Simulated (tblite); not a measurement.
Geometry relaxation, with input and output: CH$_{4}$BrClGaN (part 1 of 4)

CH$_{4}$BrClGaN, SMILES C[NH][Ga]([Cl])[Br], computed with GFN2-xTB geometry optimisation, gas phase (tblite 0.8.0).

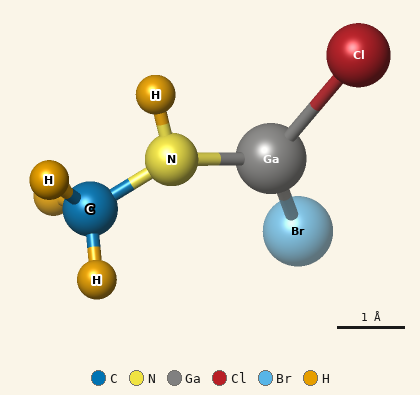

Fig. 1: The starting structure (ball-and-stick view, seen at a tilt). Sticks mark near contacts.

### Key numbers

- outcome: converged
- total energy: −464.3396 eV
- hardware: 1 CPU thread, shared host
- wall time: 0.82 s
- peak memory: 0.19 GiB

### Input file
```
{"job": {"kind": "relax", "xc": "GFN2-xTB", "basis": "xTB"}, "charge": 0, "multiplicity": 1}
C     -1.247400    -0.564600     0.162200
N     -0.173700     0.381900     0.003000
Ga     1.576700     0.346300     0.267500
Cl     2.115500     2.698400    -0.147700
Br     2.856300    -1.480600     0.750600
H     -1.469000    -0.836500     1.206200
H     -1.147600    -1.414300    -0.514800
H     -2.157500     0.001500    -0.188200
H     -0.326200     0.879700    -0.880100
```

The first line tells a small driver script what to run in tblite; the rest is the geometry in Å.

Command:
```bash
OMP_NUM_THREADS=1 python <driver script> task.json out
```

### Output
```
step      E/eV     max force
  0    -463.40467    2.793
  1    -463.62808    2.104
  2    -463.93123    1.612
  3    -463.99138    0.634
  4    -464.01895    0.518
  5    -464.04434    0.488
  6    -464.06319    0.543
  7    -464.08503    0.622
  8    -464.10475    0.479
  9    -464.12232    0.409
 10    -464.14104    0.494
 11    -464.16002    0.431
 12    -464.17346    0.414
 13    -464.18425    0.350
 14    -464.19359    0.345
 15    -464.20098    0.306
 16    -464.20585    0.164
 17    -464.20829    0.146
 18    -464.21021    0.142
 19    -464.21317    0.179
 20    -464.21719    0.227
 21    -464.22147    0.213
 22    -464.22519    0.160
 23    -464.22916    0.196
 24    -464.23398    0.239
 25    -464.24004    0.236
 26    -464.24735    0.233
 27    -464.25446    0.222
 28    -464.26003    0.183
 29    -464.26512    0.230
 30    -464.27025    0.250
 31    -464.27559    0.276
 32    -464.27995    0.197
 33    -464.28283    0.135
 34    -464.28431    0.141
 35    -464.28653    0.120
 36    -464.28907    0.139
 37    -464.29101    0.119
 38    -464.29192    0.066
 39    -464.29236    0.052
 40    -464.29273    0.064
 41    -464.29312    0.074
 42    -464.29353    0.067
 43    -464.29403    0.062
 44    -464.29461    0.064
 45    -464.29520    0.075
 46    -464.29578    0.070
 47    -464.29641    0.076
 48    -464.29716    0.089
 49    -464.29798    0.095
 50    -464.29887    0.100
 51    -464.30010    0.128
 52    -464.30224    0.157
 53    -464.30595    0.210
 54    -464.31156    0.277
 55    -464.31946    0.283
 56    -464.32702    0.171
 57    -464.31219    0.793
 58    -464.33278    0.108
 59    -464.33466    0.057
 60    -464.33603    0.149
 61    -464.33668    0.090
 62    -464.33729    0.058
 63    -464.33765    0.045
 64    -464.33811    0.054
 65    -464.33831    0.028
 66    -464.33842    0.029
 67    -464.33849    0.026
 68    -464.33855    0.025
 69    -464.33862    0.022
 70    -464.33873    0.024
 71    -464.33882    0.029
 72    -464.33887    0.020
 73    -464.33890    0.017
 74    -464.33892    0.018
 75    -464.33896    0.021
 76    -464.33903    0.029
 77    -464.33911    0.027
 78    -464.33917    0.019
 79    -464.33919    0.013
 80    -464.33920    0.012
 81    -464.33921    0.013
 82    -464.33923    0.016
 83    -464.33927    0.019
 84    -464.33935    0.024
 85    -464.33946    0.025
 86    -464.33954    0.020
 87    -464.33958    0.014
 88    -464.33959    0.007
```

### Trajectory as extended XYZ (Å, eV, eV/Å), 86 of the 89 frames kept, from step=0 to step=88
```
9
Properties=species:S:1:pos:R:3:forces:R:3 step=0 energy=-463.40467
C    -1.2474   -0.5646    0.1622   -1.7690   0.5310  -0.5040
N    -0.1737    0.3819    0.0030   -0.9080   0.5900  -0.3640
Ga    1.5767    0.3463    0.2675    1.8150   2.1100  -0.2340
Cl    2.1155    2.6984   -0.1477   -0.2440  -2.1210   0.4060
Br    2.8563   -1.4806    0.7506    0.1250   0.0170   0.1120
H    -1.4690   -0.8365    1.2062    0.5590  -0.1290  -0.3940
H    -1.1476   -1.4143   -0.5148   -0.0550  -0.4110   0.3370
H    -2.1575    0.0015   -0.1882    0.3800  -0.6300   0.3340
H    -0.3262    0.8797   -0.8801    0.0960   0.0430   0.3060
9
Properties=species:S:1:pos:R:3:forces:R:3 step=1 energy=-463.62808
C    -1.2726   -0.5570    0.1550   -0.5400   0.0160  -0.2920
N    -0.1866    0.3904   -0.0022   -0.3340   0.2460   0.2180
Ga    1.6027    0.3765    0.2642    1.0670   1.7910  -0.2840
Cl    2.1120    2.6681   -0.1419   -0.1690  -1.9300   0.3810
Br    2.8581   -1.4803    0.7522    0.0590   0.1330   0.0780
H    -1.4610   -0.8384    1.2005    0.4330  -0.0920  -0.3340
H    -1.1484   -1.4202   -0.5100   -0.1360  -0.2410   0.3600
H    -2.1521   -0.0075   -0.1835   -0.3560  -0.1930   0.0440
H    -0.3248    0.8803   -0.8757   -0.0240   0.2700  -0.1710
9
Properties=species:S:1:pos:R:3:forces:R:3 step=2 energy=-463.93123
C    -1.3140   -0.5503    0.1377    1.4730  -0.5900   0.2830
N    -0.2101    0.4068    0.0022    0.2790   0.1260   0.2890
Ga    1.6654    0.4711    0.2503   -0.1800   0.2890  -0.1620
Cl    2.1026    2.5680   -0.1223    0.1400  -0.8820   0.2220
Br    2.8618   -1.4749    0.7566   -0.1290   0.5050  -0.0290
H    -1.4376   -0.8434    1.1829    0.1440  -0.0550  -0.1270
H    -1.1544   -1.4344   -0.4920   -0.1980  -0.0780   0.1580
H    -2.1618   -0.0223   -0.1779   -1.4460   0.4770  -0.4090
H    -0.3247    0.8915   -0.8790   -0.0820   0.2070  -0.2250
9
Properties=species:S:1:pos:R:3:forces:R:3 step=3 energy=-463.99138
C    -1.3061   -0.5554    0.1375    0.6270   0.0810  -0.0430
N    -0.2139    0.4142    0.0044    0.3890   0.0840   0.2530
Ga    1.6798    0.4971    0.2452   -0.4550  -0.3450  -0.0640
Cl    2.1024    2.5319   -0.1145    0.2850  -0.3080   0.1280
Br    2.8609   -1.4663    0.7572   -0.1480   0.5580  -0.0460
H    -1.4297   -0.8456    1.1768    0.1200  -0.0830   0.0610
H    -1.1583   -1.4395   -0.4858   -0.1080  -0.1350   0.0310
H    -2.1827   -0.0202   -0.1817   -0.6130  -0.0180  -0.1140
H    -0.3253    0.8958   -0.8805   -0.0980   0.1660  -0.2060
9
Properties=species:S:1:pos:R:3:forces:R:3 step=4 energy=-464.01895
C    -1.2952   -0.5537    0.1364    0.0020   0.2200  -0.0730
N    -0.2084    0.4178    0.0079    0.2200   0.1390  -0.0270
Ga    1.6749    0.4949    0.2434   -0.3940  -0.3330  -0.0510
Cl    2.1077    2.5205   -0.1109    0.3050  -0.2280   0.1130
Br    2.8581   -1.4547    0.7565   -0.1110   0.4880  -0.0290
H    -1.4260   -0.8475    1.1770    0.1500  -0.0430  -0.0090
H    -1.1608   -1.4432   -0.4844   -0.0410  -0.0710   0.0240
H    -2.1963   -0.0209   -0.1839   -0.0860  -0.2550   0.0520
H    -0.3269    0.8989   -0.8833   -0.0440   0.0830  -0.0010
9
Properties=species:S:1:pos:R:3:forces:R:3 step=5 energy=-464.04434
C    -1.2860   -0.5482    0.1343   -0.3940   0.1540  -0.0550
N    -0.1996    0.4252    0.0094   -0.1380   0.0450  -0.2340
Ga    1.6634    0.4885    0.2400   -0.2680  -0.2510  -0.0380
Cl    2.1193    2.5013   -0.1043    0.3280  -0.1250   0.0920
Br    2.8531   -1.4326    0.7553   -0.0400   0.3440   0.0070
H    -1.4184   -0.8503    1.1757    0.1700   0.0230  -0.0760
H    -1.1641   -1.4482   -0.4819    0.0330   0.0790   0.0450
H    -2.2112   -0.0275   -0.1848    0.3070  -0.3450   0.1580
H    -0.3292    0.9037   -0.8851    0.0020   0.0760   0.1010
9
Properties=species:S:1:pos:R:3:forces:R:3 step=6 energy=-464.06319
C    -1.2827   -0.5430    0.1321   -0.4880   0.0240  -0.0290
N    -0.1958    0.4312    0.0074   -0.4050  -0.0530  -0.2980
Ga    1.6494    0.4802    0.2362   -0.1560  -0.1090  -0.0380
Cl    2.1347    2.4821   -0.0970    0.3360  -0.0580   0.0760
Br    2.8484   -1.4085    0.7546    0.0500   0.1670   0.0530
H    -1.4090   -0.8519    1.1730    0.1600   0.0650  -0.0650
H    -1.1665   -1.4503   -0.4786    0.0830   0.1510   0.0310
H    -2.2203   -0.0376   -0.1835    0.4170  -0.2970   0.1800
H    -0.3311    0.9098   -0.8857    0.0030   0.1100   0.0910
9
Properties=species:S:1:pos:R:3:forces:R:3 step=7 energy=-464.08503
C    -1.2843   -0.5385    0.1294   -0.3630  -0.1500   0.0200
N    -0.1991    0.4366    0.0010   -0.5500  -0.1080  -0.2700
Ga    1.6302    0.4703    0.2306   -0.0790   0.0650  -0.0450
Cl    2.1594    2.4564   -0.0864    0.3360   0.0290   0.0540
Br    2.8442   -1.3769    0.7550    0.1720  -0.0690   0.1150
H    -1.3947   -0.8526    1.1688    0.1170   0.0840   0.0110
H    -1.1680   -1.4501   -0.4738    0.1170   0.1370  -0.0310
H    -2.2267   -0.0535   -0.1796    0.2980  -0.1450   0.1390
H    -0.3338    0.9202   -0.8864   -0.0480   0.1580   0.0080
9
Properties=species:S:1:pos:R:3:forces:R:3 step=8 energy=-464.10475
C    -1.2906   -0.5379    0.1274   -0.0790  -0.2670   0.0610
N    -0.2115    0.4391   -0.0085   -0.4470  -0.0650  -0.1600
Ga    1.6107    0.4629    0.2246   -0.0560   0.1870  -0.0510
Cl    2.1880    2.4342   -0.0760    0.3150   0.0790   0.0360
Br    2.8439   -1.3503    0.7577    0.2530  -0.2380   0.1590
H    -1.3799   -0.8518    1.1658    0.0590   0.0630   0.1140
H    -1.1672   -1.4477   -0.4704    0.1150   0.0230  -0.1140
H    -2.2286   -0.0695   -0.1740   -0.0210   0.0350   0.0550
H    -0.3377    0.9330   -0.8881   -0.1380   0.1830  -0.1000
9
Properties=species:S:1:pos:R:3:forces:R:3 step=9 energy=-464.12232
C    -1.2980   -0.5419    0.1266    0.1710  -0.2740   0.0650
N    -0.2302    0.4406   -0.0199   -0.1900   0.0470  -0.0410
Ga    1.5921    0.4596    0.2184   -0.0330   0.1960  -0.0360
Cl    2.2196    2.4162   -0.0661    0.2800   0.1030   0.0220
Br    2.8486   -1.3314    0.7632    0.2490  -0.2790   0.1650
H    -1.3657   -0.8500    1.1656    0.0070   0.0190   0.1830
H    -1.1643   -1.4457   -0.4699    0.0890  -0.1210  -0.1750
H    -2.2309   -0.0833   -0.1678   -0.3330   0.1480  -0.0130
H    -0.3441    0.9478   -0.8915   -0.2400   0.1610  -0.1710
9
Properties=species:S:1:pos:R:3:forces:R:3 step=10 energy=-464.14104
C    -1.3049   -0.5499    0.1263    0.2630  -0.1580   0.0200
N    -0.2536    0.4444   -0.0340    0.0850   0.1720   0.0540
Ga    1.5707    0.4588    0.2108    0.0480   0.1390  -0.0010
Cl    2.2607    2.3975   -0.0544    0.2280   0.1040   0.0090
Br    2.8581   -1.3143    0.7723    0.1730  -0.2310   0.1410
H    -1.3493   -0.8479    1.1687   -0.0320  -0.0290   0.1790
H    -1.1595   -1.4464   -0.4726    0.0490  -0.2280  -0.1880
H    -2.2389   -0.0973   -0.1605   -0.4730   0.1420  -0.0240
H    -0.3561    0.9670   -0.8979   -0.3390   0.0890  -0.1890
9
Properties=species:S:1:pos:R:3:forces:R:3 step=11 energy=-464.16002
C    -1.3108   -0.5601    0.1254    0.2060   0.0320  -0.0420
N    -0.2789    0.4531   -0.0499    0.2570   0.2390   0.0930
Ga    1.5489    0.4611    0.2021    0.1600   0.0280   0.0470
Cl    2.3118    2.3763   -0.0405    0.1720   0.1090  -0.0040
Br    2.8714   -1.2978    0.7852    0.0430  -0.1270   0.0930
H    -1.3306   -0.8463    1.1747   -0.0600  -0.0590   0.0580
H    -1.1532   -1.4517   -0.4787   -0.0010  -0.2160  -0.1270
H    -2.2554   -0.1126   -0.1517   -0.3700   0.0180   0.0250
H    -0.3762    0.9900   -0.9079   -0.4060  -0.0250  -0.1420
9
Properties=species:S:1:pos:R:3:forces:R:3 step=12 energy=-464.17346
C    -1.3133   -0.5666    0.1238    0.0980   0.1610  -0.0800
N    -0.2939    0.4637   -0.0603    0.2370   0.1950   0.0700
Ga    1.5382    0.4648    0.1968    0.2200  -0.0490   0.0700
Cl    2.3513    2.3628   -0.0307    0.1310   0.1020  -0.0110
Br    2.8820   -1.2893    0.7963   -0.0640  -0.0370   0.0520
H    -1.3182   -0.8461    1.1794   -0.0640  -0.0610  -0.0910
H    -1.1485   -1.4591   -0.4851   -0.0370  -0.0840  -0.0240
H    -2.2722   -0.1238   -0.1444   -0.1270  -0.1170   0.0790
H    -0.3982    1.0057   -0.9172   -0.3930  -0.1110  -0.0650
9
Properties=species:S:1:pos:R:3:forces:R:3 step=13 energy=-464.18425
C    -1.3129   -0.5687    0.1214    0.0000   0.1950  -0.0750
N    -0.3001    0.4744   -0.0657    0.1170   0.0990   0.0050
Ga    1.5377    0.4683    0.1950    0.2060  -0.0750   0.0610
Cl    2.3794    2.3572   -0.0248    0.1030   0.0800  -0.0100
Br    2.8887   -1.2875    0.8053   -0.1300   0.0230   0.0240
H    -1.3121   -0.8471    1.1808   -0.0460  -0.0500  -0.1960
H    -1.1459   -1.4657   -0.4903   -0.0510   0.0810   0.0680
H    -2.2860   -0.1325   -0.1381    0.1120  -0.1970   0.1050
H    -0.4216    1.0135   -0.9249   -0.3130  -0.1560   0.0190
9
Properties=species:S:1:pos:R:3:forces:R:3 step=14 energy=-464.19359
C    -1.3105   -0.5673    0.1184   -0.0620   0.1480  -0.0350
N    -0.3016    0.4845   -0.0688   -0.0220  -0.0040  -0.0640
Ga    1.5432    0.4705    0.1953    0.1400  -0.0350   0.0230
Cl    2.4016    2.3567   -0.0213    0.0740   0.0330  -0.0040
Br    2.8915   -1.2883    0.8130   -0.1560   0.0440   0.0130
H    -1.3096   -0.8490    1.1782   -0.0110  -0.0390  -0.2170
H    -1.1450   -1.4692   -0.4934   -0.0370   0.2050   0.1090
H    -2.2955   -0.1414   -0.1316    0.2670  -0.1980   0.0920
H    -0.4469    1.0155   -0.9310   -0.1910  -0.1530   0.0820
9
Properties=species:S:1:pos:R:3:forces:R:3 step=16 energy=-464.20585
C    -1.3064   -0.5612    0.1141    0.0030  -0.0200   0.0550
N    -0.3052    0.4973   -0.0759   -0.0770  -0.0920  -0.0500
Ga    1.5522    0.4729    0.1947   -0.0410   0.0960  -0.0620
Cl    2.4385    2.3536   -0.0154    0.0270  -0.0310   0.0020
Br    2.8873   -1.2846    0.8246   -0.1360  -0.0050   0.0250
H    -1.3046   -0.8538    1.1660    0.0470  -0.0430  -0.0230
H    -1.1450   -1.4640   -0.4930    0.0330   0.1600   0.0080
H    -2.2998   -0.1617   -0.1198    0.1610  -0.0150   0.0020
H    -0.4900    1.0135   -0.9368   -0.0160  -0.0500   0.0420
9
Properties=species:S:1:pos:R:3:forces:R:3 step=17 energy=-464.20829
C    -1.3058   -0.5603    0.1141    0.0590  -0.0540   0.0640
N    -0.3089    0.4986   -0.0796   -0.0080  -0.0590   0.0000
Ga    1.5507    0.4750    0.1923   -0.0730   0.1060  -0.0690
Cl    2.4512    2.3491   -0.0126    0.0180  -0.0230  -0.0020
Br    2.8834   -1.2806    0.8282   -0.1320  -0.0240   0.0280
H    -1.3005   -0.8559    1.1627    0.0520  -0.0520   0.0630
H    -1.1441   -1.4593   -0.4925    0.0540   0.0620  -0.0560
H    -2.2980   -0.1684   -0.1165    0.0370   0.0570  -0.0220
H    -0.5007    1.0138   -0.9376   -0.0060  -0.0140  -0.0050
9
Properties=species:S:1:pos:R:3:forces:R:3 step=18 energy=-464.21021
C    -1.3049   -0.5606    0.1152    0.0790  -0.0620   0.0510
N    -0.3126    0.4988   -0.0829    0.0520  -0.0080   0.0340
Ga    1.5471    0.4781    0.1889   -0.0680   0.0910  -0.0610
Cl    2.4626    2.3445   -0.0101    0.0120  -0.0070  -0.0090
Br    2.8782   -1.2769    0.8317   -0.1370  -0.0270   0.0260
H    -1.2957   -0.8584    1.1617    0.0520  -0.0570   0.1070
H    -1.1422   -1.4549   -0.4933    0.0630  -0.0220  -0.0930
H    -2.2963   -0.1731   -0.1141   -0.0440   0.0920  -0.0230
H    -0.5091    1.0145   -0.9385   -0.0080   0.0010  -0.0320
9
Properties=species:S:1:pos:R:3:forces:R:3 step=19 energy=-464.21317
C    -1.3024   -0.5620    0.1177    0.0730  -0.0590   0.0170
N    -0.3168    0.4992   -0.0873    0.1040   0.0660   0.0610
Ga    1.5414    0.4849    0.1828   -0.0390   0.0430  -0.0370
Cl    2.4794    2.3385   -0.0068    0.0090   0.0240  -0.0190
Br    2.8670   -1.2729    0.8375   -0.1530  -0.0180   0.0180
H    -1.2877   -0.8634    1.1622    0.0520  -0.0570   0.1270
H    -1.1380   -1.4487   -0.4967    0.0660  -0.1190  -0.1160
H    -2.2937   -0.1782   -0.1108   -0.1080   0.1090  -0.0050
H    -0.5221    1.0148   -0.9401   -0.0040   0.0130  -0.0470
9
Properties=species:S:1:pos:R:3:forces:R:3 step=20 energy=-464.21719
C    -1.2975   -0.5648    0.1218    0.0380  -0.0450  -0.0370
N    -0.3200    0.5006   -0.0920    0.1040   0.1330   0.0710
Ga    1.5346    0.4956    0.1740    0.0160  -0.0170  -0.0010
Cl    2.5010    2.3328   -0.0037    0.0070   0.0560  -0.0310
Br    2.8468   -1.2696    0.8458   -0.1710  -0.0020   0.0050
H    -1.2765   -0.8721    1.1649    0.0560  -0.0460   0.0960
H    -1.1307   -1.4414   -0.5036    0.0570  -0.1950  -0.1010
H    -2.2899   -0.1827   -0.1061   -0.1220   0.0920   0.0390
H    -0.5406    1.0135   -0.9424    0.0170   0.0250  -0.0410
```

Hardware: one thread of AMD EPYC 9R45. The machine was shared with other jobs.
